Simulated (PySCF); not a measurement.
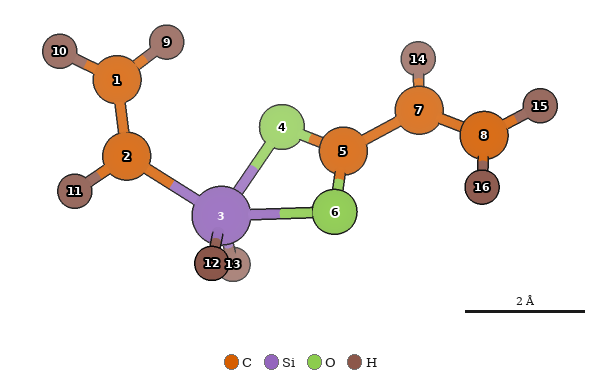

Figure 1. The starting structure (ball-and-stick view, seen at a tilt; atoms are numbered from 1 in the order of the input). Bond lengths as drawn: C–C 1.32 to 1.46 Å, C–H 1.08 Å, C–O 1.25 to 1.26 Å, C–Si 1.89 Å, H–Si 1.45 to 1.47 Å and O–Si 1.96 to 1.99 Å.

Saddle-point search of C5H8O2Si

The run: saddle-point search of C5H8O2Si. Method and program: PBE0-D3(BJ)/def2-SVP saddle search from the GFN2-xTB point and Hessian, gas phase (PySCF 2.14.0).

What the program printed:
```
step      E/eV     max force
  0    -17263.30304   1.0217
  1    -17263.38878   0.4181
  2    -17263.40031   0.1534
  3    -17263.39685   0.2573
  4    -17263.40051   0.1026
  5    -17263.40131   0.0337
  6    -17263.40138   0.0314
  7    -17263.40107   0.0641
  8    -17263.40082   0.0751
  9    -17263.40142   0.0247
 10    -17263.40141   0.0280
 11    -17263.40144   0.0115
```

Trajectory as extended XYZ (Å, eV, eV/Å), 12 frames, from step=0 to step=11:
```
16
Properties=species:S:1:pos:R:3:forces:R:3 step=0 energy=-17263.30304
C    -2.8647    0.5593    0.7587   -0.0250   0.2160   0.0810
C    -2.5545   -0.5988    0.1972    0.7460  -0.3900  -0.5790
Si   -0.8996   -1.1459   -0.5305   -0.0020   0.5740   0.5440
O    -0.1508    0.6605   -0.3712   -0.5800   0.2020   0.1080
C     1.0011    0.1777   -0.2249    0.6970   0.4640   0.0930
O     1.0625   -1.0742   -0.2277   -0.0750  -0.5500   0.0790
C     2.1743    1.0375   -0.0666   -0.3140  -0.0060  -0.0980
C     3.3904    0.5323    0.0900    0.0180  -0.0710   0.0020
H    -2.1372    1.3476    0.8542    0.4600   0.4780   0.0410
H    -3.8519    0.7739    1.1413   -0.5450   0.0500   0.2190
H    -3.3242   -1.3576    0.1269   -0.4610  -0.4610   0.0470
H    -0.7826   -2.5085    0.0142   -0.1680  -0.5730   0.0630
H    -0.8359   -1.1237   -1.9837   -0.1910  -0.1980  -0.6680
H     1.9746    2.0988   -0.0882   -0.0430   0.4580   0.0000
H     4.2598    1.1566    0.2062    0.4400   0.4050   0.0640
H     3.5388   -0.5353    0.1043    0.0440  -0.5980   0.0030
16
Properties=species:S:1:pos:R:3:forces:R:3 step=1 energy=-17263.38878
C    -2.8730    0.5721    0.7360    0.0000   0.1580   0.0430
C    -2.5515   -0.6079    0.2091    0.2380  -0.2490  -0.2370
Si   -0.9052   -1.1311   -0.5354    0.0190   0.0960   0.2340
O    -0.1502    0.6467   -0.3179   -0.1700   0.1180   0.0250
C     1.0181    0.1728   -0.1984    0.1910   0.1530   0.0430
O     1.0783   -1.0829   -0.2197   -0.0750  -0.2210   0.0050
C     2.1867    1.0421   -0.0586   -0.1420   0.0400  -0.0330
C     3.4091    0.5381    0.0955    0.0490  -0.0480   0.0030
H    -2.1567    1.3915    0.7710    0.1400   0.1420   0.0070
H    -3.8606    0.7711    1.1522   -0.2020   0.0220   0.0870
H    -3.3123   -1.3974    0.2125   -0.0980  -0.1120   0.0370
H    -0.8241   -2.5461   -0.0687   -0.0560  -0.1680   0.0420
H    -0.8854   -1.1172   -2.0092   -0.0640  -0.0340  -0.2830
H     1.9866    2.1103   -0.0885   -0.0200   0.1850   0.0040
H     4.2817    1.1762    0.1990    0.1730   0.1640   0.0260
H     3.5586   -0.5384    0.1213    0.0180  -0.2480  -0.0020
16
Properties=species:S:1:pos:R:3:forces:R:3 step=2 energy=-17263.40031
C    -2.9001    0.5754    0.7058   -0.0060  -0.0240  -0.0120
C    -2.5628   -0.6104    0.1872    0.0150   0.0070   0.0320
Si   -0.8982   -1.1295   -0.5082   -0.0360   0.1030  -0.0180
O    -0.1489    0.6486   -0.2461    0.0870  -0.0990   0.0070
C     1.0305    0.1785   -0.1717   -0.0540  -0.0950  -0.0050
O     1.0934   -1.0803   -0.2392   -0.0500   0.1450  -0.0020
C     2.1998    1.0483   -0.0301    0.0630   0.0130   0.0090
C     3.4306    0.5338    0.0582   -0.0640   0.0080  -0.0080
H    -2.1848    1.4012    0.7474    0.0230   0.0250   0.0060
H    -3.8992    0.7683    1.1118   -0.0240   0.0050  -0.0010
H    -3.3215   -1.4078    0.1945   -0.0030  -0.0070   0.0030
H    -0.8245   -2.5378   -0.0040    0.0090  -0.0590   0.0090
H    -0.9002   -1.1337   -1.9959    0.0230  -0.0260  -0.0220
H     1.9983    2.1221    0.0006    0.0170  -0.0310   0.0020
H     4.3094    1.1731    0.1656    0.0130   0.0140   0.0020
H     3.5785   -0.5500    0.0239   -0.0120   0.0210  -0.0010
16
Properties=species:S:1:pos:R:3:forces:R:3 step=3 energy=-17263.39685
C    -2.9130    0.5870    0.6851    0.0420  -0.0630  -0.0200
C    -2.5608   -0.6086    0.1957   -0.0270   0.0720  -0.0210
Si   -0.8969   -1.1280   -0.5002    0.0360  -0.1070   0.0510
O    -0.1451    0.6457   -0.2430   -0.1600   0.1420   0.0060
C     1.0277    0.1750   -0.1385    0.1040   0.1130   0.0150
O     1.0832   -1.0808   -0.1884    0.0770  -0.1980  -0.0160
C     2.1980    1.0455    0.0094    0.2430  -0.0730   0.0070
C     3.4376    0.5338    0.0219   -0.2560   0.0260  -0.0030
H    -2.2055    1.4221    0.7187   -0.0100  -0.0290  -0.0160
H    -3.9186    0.7783    1.0770   -0.0030   0.0000   0.0070
H    -3.3127   -1.4130    0.2116    0.0050   0.0210   0.0120
H    -0.8330   -2.5483   -0.0089   -0.0100   0.0360   0.0000
H    -0.8620   -1.1523   -1.9874   -0.0340   0.0360  -0.0200
H     1.9908    2.1177    0.0972    0.0470  -0.1170  -0.0220
H     4.3167    1.1743    0.1246   -0.0030   0.0070  -0.0020
H     3.5935   -0.5484   -0.0749   -0.0520   0.1340   0.0220
16
Properties=species:S:1:pos:R:3:forces:R:3 step=4 energy=-17263.40051
C    -2.8903    0.5792    0.7164    0.0080  -0.0110   0.0020
C    -2.5566   -0.6083    0.1982   -0.0300   0.0090  -0.0200
Si   -0.9040   -1.1247   -0.5248    0.0030  -0.0650   0.0160
O    -0.1489    0.6411   -0.2791   -0.0640   0.0800   0.0060
C     1.0286    0.1737   -0.1850    0.0420   0.0240   0.0080
O     1.0901   -1.0823   -0.2376    0.0350  -0.0670  -0.0070
C     2.1949    1.0483   -0.0377    0.0380  -0.0150   0.0020
C     3.4245    0.5367    0.0748   -0.0360   0.0030   0.0000
H    -2.1761    1.4082    0.7481   -0.0100  -0.0130  -0.0070
H    -3.8858    0.7693    1.1345    0.0060   0.0050  -0.0020
H    -3.3139   -1.4081    0.2171    0.0200   0.0230   0.0070
H    -0.8307   -2.5419   -0.0331    0.0010   0.0030   0.0060
H    -0.8989   -1.1442   -2.0132   -0.0120   0.0170  -0.0080
H     1.9928    2.1220   -0.0232    0.0050  -0.0180   0.0030
H     4.3011    1.1786    0.1885    0.0020   0.0020  -0.0030
H     3.5733   -0.5475    0.0563   -0.0070   0.0240  -0.0020
16
Properties=species:S:1:pos:R:3:forces:R:3 step=5 energy=-17263.40131
C    -2.8993    0.5813    0.7011    0.0180  -0.0230  -0.0110
C    -2.5593   -0.6120    0.1997   -0.0210   0.0110   0.0070
Si   -0.9024   -1.1286   -0.5153    0.0070   0.0210   0.0160
O    -0.1483    0.6432   -0.2462    0.0110  -0.0300   0.0000
C     1.0297    0.1724   -0.1690    0.0080  -0.0010  -0.0080
O     1.0914   -1.0842   -0.2397   -0.0070   0.0330   0.0010
C     2.1984    1.0450   -0.0245   -0.0240  -0.0110   0.0020
C     3.4300    0.5358    0.0609    0.0140   0.0060  -0.0030
H    -2.1884    1.4136    0.7233   -0.0130  -0.0200  -0.0030
H    -3.8967    0.7734    1.1129   -0.0040   0.0050   0.0000
H    -3.3128   -1.4150    0.2276    0.0160   0.0260   0.0030
H    -0.8279   -2.5459   -0.0270    0.0000  -0.0080   0.0000
H    -0.8975   -1.1288   -2.0037   -0.0030  -0.0030  -0.0070
H     1.9954    2.1172    0.0085   -0.0050   0.0130   0.0020
H     4.3068    1.1788    0.1673   -0.0010   0.0000   0.0030
H     3.5809   -0.5464    0.0242    0.0030  -0.0190  -0.0020
16
Properties=species:S:1:pos:R:3:forces:R:3 step=6 energy=-17263.40138
C    -2.8988    0.5810    0.6989   -0.0030  -0.0020  -0.0010
C    -2.5574   -0.6125    0.2008    0.0050   0.0080   0.0060
Si   -0.8991   -1.1293   -0.5110   -0.0120  -0.0190  -0.0220
O    -0.1487    0.6456   -0.2490   -0.0070   0.0200   0.0020
C     1.0288    0.1760   -0.1696   -0.0070   0.0100   0.0080
O     1.0889   -1.0809   -0.2373    0.0160  -0.0210  -0.0020
C     2.1977    1.0463   -0.0212    0.0010   0.0120  -0.0010
C     3.4290    0.5347    0.0571    0.0030  -0.0110   0.0000
H    -2.1877    1.4121    0.7222    0.0020   0.0030  -0.0010
H    -3.8979    0.7757    1.1057   -0.0010  -0.0010   0.0000
H    -3.3110   -1.4141    0.2270   -0.0030  -0.0050   0.0010
H    -0.8250   -2.5478   -0.0235   -0.0010   0.0050   0.0020
H    -0.8995   -1.1335   -2.0002    0.0040   0.0010   0.0060
H     1.9956    2.1191    0.0216    0.0020  -0.0110  -0.0010
H     4.3065    1.1757    0.1689    0.0030   0.0000  -0.0010
H     3.5787   -0.5481    0.0096   -0.0020   0.0120   0.0020
16
Properties=species:S:1:pos:R:3:forces:R:3 step=7 energy=-17263.40107
C    -2.9096    0.5792    0.6909   -0.0100   0.0110   0.0100
C    -2.5587   -0.6135    0.1986   -0.0050  -0.0070  -0.0260
Si   -0.8959   -1.1287   -0.5043    0.0310  -0.0040   0.0560
O    -0.1482    0.6548   -0.2311   -0.0250   0.0080  -0.0070
C     1.0275    0.1836   -0.1516    0.0250  -0.0130  -0.0130
O     1.0867   -1.0742   -0.2216   -0.0150  -0.0110   0.0030
C     2.2015    1.0487   -0.0092    0.0410  -0.0380   0.0010
C     3.4325    0.5302    0.0396   -0.0400   0.0330   0.0060
H    -2.2015    1.4125    0.7203    0.0030   0.0110  -0.0030
H    -3.9140    0.7705    1.0870    0.0140  -0.0030   0.0010
H    -3.3110   -1.4168    0.2185    0.0030  -0.0070   0.0010
H    -0.8250   -2.5455   -0.0113    0.0010  -0.0010  -0.0110
H    -0.8804   -1.1340   -1.9920   -0.0130   0.0110  -0.0180
H     2.0045    2.1210    0.0478    0.0000   0.0160   0.0000
H     4.3164    1.1644    0.1415   -0.0090   0.0030  -0.0010
H     3.5751   -0.5522   -0.0231   -0.0010  -0.0100   0.0000
16
Properties=species:S:1:pos:R:3:forces:R:3 step=8 energy=-17263.40082
C    -2.8833    0.5823    0.7082   -0.0050   0.0090   0.0020
C    -2.5556   -0.6114    0.2013   -0.0190  -0.0140  -0.0160
Si   -0.9063   -1.1346   -0.5268    0.0410   0.0460   0.0430
O    -0.1522    0.6411   -0.2709   -0.0080  -0.0300  -0.0030
C     1.0262    0.1734   -0.1864    0.0080  -0.0300  -0.0110
O     1.0922   -1.0832   -0.2560   -0.0280   0.0310   0.0040
C     2.1911    1.0483   -0.0286    0.0290  -0.0240  -0.0010
C     3.4223    0.5390    0.0738   -0.0240   0.0180   0.0040
H    -2.1660    1.4086    0.7256   -0.0090  -0.0030  -0.0020
H    -3.8761    0.7817    1.1285    0.0080  -0.0050  -0.0010
H    -3.3148   -1.4085    0.2349    0.0140   0.0090  -0.0010
H    -0.8259   -2.5473   -0.0267    0.0020  -0.0110  -0.0060
H    -0.9086   -1.1479   -2.0149   -0.0080   0.0040  -0.0070
H     1.9858    2.1206    0.0032    0.0040  -0.0030   0.0020
H     4.2971    1.1819    0.1967   -0.0030  -0.0020  -0.0060
H     3.5740   -0.5439    0.0380   -0.0030   0.0060  -0.0020
16
Properties=species:S:1:pos:R:3:forces:R:3 step=9 energy=-17263.40142
C    -2.9011    0.5814    0.6963    0.0020   0.0000  -0.0020
C    -2.5579   -0.6130    0.2013   -0.0080  -0.0050  -0.0020
Si   -0.9000   -1.1300   -0.5114    0.0120   0.0180   0.0120
O    -0.1488    0.6463   -0.2431    0.0020  -0.0140  -0.0010
C     1.0289    0.1763   -0.1654    0.0020  -0.0120  -0.0050
O     1.0906   -1.0807   -0.2369   -0.0130   0.0160   0.0000
C     2.1984    1.0466   -0.0180    0.0020  -0.0050   0.0000
C     3.4299    0.5341    0.0541   -0.0030   0.0030   0.0020
H    -2.1911    1.4139    0.7172   -0.0040  -0.0040  -0.0010
H    -3.9005    0.7751    1.1028    0.0020   0.0000   0.0010
H    -3.3108   -1.4158    0.2302    0.0060   0.0070   0.0010
H    -0.8253   -2.5472   -0.0221    0.0010  -0.0050  -0.0010
H    -0.8960   -1.1317   -2.0000   -0.0020   0.0000  -0.0030
H     1.9967    2.1189    0.0276    0.0000   0.0000   0.0000
H     4.3085    1.1741    0.1636    0.0000   0.0010  -0.0010
H     3.5785   -0.5484    0.0038    0.0000   0.0010   0.0010
16
Properties=species:S:1:pos:R:3:forces:R:3 step=10 energy=-17263.40141
C    -2.9034    0.5823    0.6929    0.0070  -0.0110  -0.0040
C    -2.5572   -0.6143    0.2047   -0.0030   0.0130   0.0090
Si   -0.8990   -1.1276   -0.5106   -0.0190  -0.0150  -0.0140
O    -0.1482    0.6453   -0.2398    0.0040   0.0060   0.0020
C     1.0297    0.1750   -0.1649    0.0010   0.0070   0.0030
O     1.0900   -1.0816   -0.2390    0.0100  -0.0010   0.0000
C     2.1992    1.0450   -0.0169   -0.0020   0.0040  -0.0010
C     3.4309    0.5334    0.0546    0.0000  -0.0020  -0.0010
H    -2.1968    1.4181    0.7052   -0.0080  -0.0110   0.0010
H    -3.9018    0.7744    1.1025    0.0000   0.0020  -0.0020
H    -3.3063   -1.4204    0.2416    0.0050   0.0090   0.0000
H    -0.8246   -2.5474   -0.0278    0.0000   0.0020   0.0010
H    -0.8990   -1.1244   -1.9997    0.0030  -0.0020   0.0050
H     1.9972    2.1173    0.0299   -0.0010  -0.0010  -0.0010
H     4.3092    1.1739    0.1636    0.0010   0.0010   0.0020
H     3.5802   -0.5489    0.0036    0.0010  -0.0020   0.0000
16
Properties=species:S:1:pos:R:3:forces:R:3 step=11 energy=-17263.40144
C    -2.9002    0.5820    0.6963    0.0030  -0.0040  -0.0020
C    -2.5571   -0.6135    0.2039   -0.0040   0.0010   0.0000
Si   -0.9007   -1.1294   -0.5132    0.0060   0.0090   0.0040
O    -0.1486    0.6449   -0.2456    0.0010  -0.0070   0.0000
C     1.0293    0.1750   -0.1687    0.0000  -0.0050  -0.0010
O     1.0910   -1.0817   -0.2412   -0.0050   0.0070   0.0000
C     2.1981    1.0458   -0.0196   -0.0030  -0.0010   0.0000
C     3.4296    0.5344    0.0576    0.0010   0.0000   0.0010
H    -2.1914    1.4156    0.7120   -0.0020  -0.0030  -0.0010
H    -3.8984    0.7756    1.1060    0.0000   0.0000   0.0010
H    -3.3085   -1.4173    0.2380    0.0030   0.0050   0.0000
H    -0.8249   -2.5477   -0.0268    0.0000  -0.0020   0.0000
H    -0.9006   -1.1293   -2.0019    0.0000  -0.0010  -0.0010
H     1.9957    2.1181    0.0242    0.0000   0.0010   0.0000
H     4.3073    1.1753    0.1695    0.0010   0.0000  -0.0010
H     3.5793   -0.5480    0.0094    0.0000   0.0000   0.0000
```

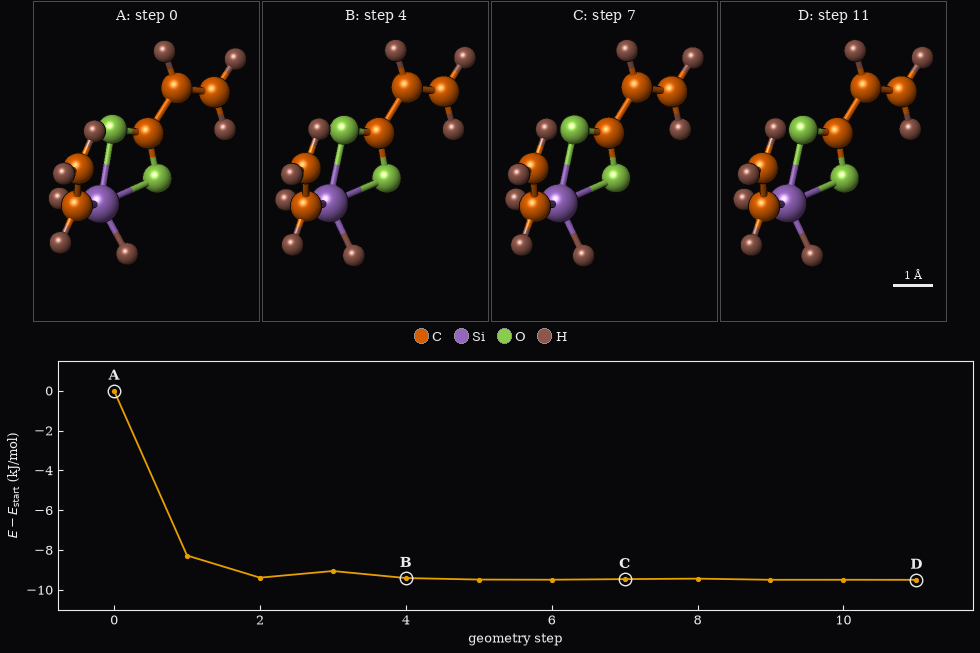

Figure 2. Frames of the saddle-point search (ball-and-stick view, seen at a tilt) above the curves, on which the letters mark them (steps are counted from 0).

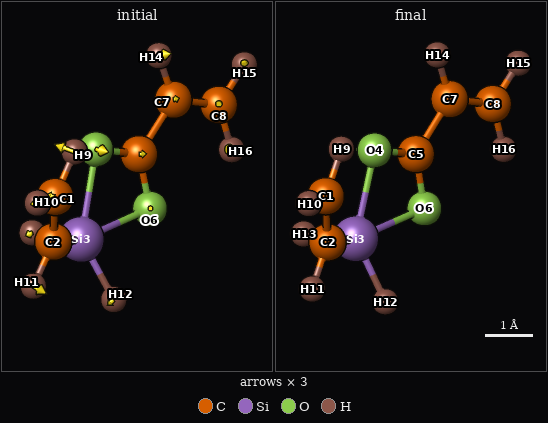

Figure 3. Before (left) and after (right) the saddle-point search, at one scale (ball-and-stick view, seen at a tilt). The yellow arrows give the displacements, magnified 3 times. The energy falls by 9.49 kJ/mol in 11 geometry steps. The largest force component goes from 0.75 to 0.009 eV/Å. The atom that moves furthest after the best rigid fit is H9 (0.17 Å). Largest moves by element: H 0.17 Å, O 0.13 Å, C 0.08 Å, Si 0.02 Å. Among the contacts that change: Si3–H13 1.455 → 1.489 Å, Si3–H12 1.472 → 1.501 Å, Si3–O6 1.987 → 2.011 Å, C1–H9 1.077 → 1.094 Å. Among the angles that change: O4–Si3–H13 92.9° → 97.9°, H12–Si3–H13 112.4° → 108.9°, C2–Si3–H13 114.8° → 112.5°. (Atoms are counted from 1 in the order of the input.)

The run was set up as follows.

Input:
```
{"job": {"xc": "PBE0", "basis": "def2-SVP", "kind": "refine"}, "charge": 0, "multiplicity": 1}
C     -2.864730     0.559289     0.758664
C     -2.554475    -0.598794     0.197214
Si    -0.899647    -1.145945    -0.530481
O     -0.150790     0.660457    -0.371213
C      1.001119     0.177728    -0.224919
O      1.062456    -1.074248    -0.227662
C      2.174251     1.037462    -0.066603
C      3.390403     0.532312     0.089970
H     -2.137234     1.347564     0.854178
H     -3.851865     0.773886     1.141253
H     -3.324220    -1.357590     0.126887
H     -0.782629    -2.508523     0.014205
H     -0.835911    -1.123664    -1.983745
H      1.974603     2.098826    -0.088179
H      4.259848     1.156580     0.206177
H      3.538821    -0.535341     0.104255
```

The first line tells a small driver script what to run in PySCF; the rest is the geometry in Å.

Command:
```bash
OMP_NUM_THREADS=1 python <driver script> task.json out
```

Results in brief:

| quantity | value |
| --- | --- |
| outcome | converged |
| total energy | −634.418307 hartree |
| hardware | 1 CPU thread, shared host |
| wall time | 5.6 min |
| peak memory | 0.63 GiB |

Hardware: one thread of Arm Neoverse N1. The machine was shared with other jobs.
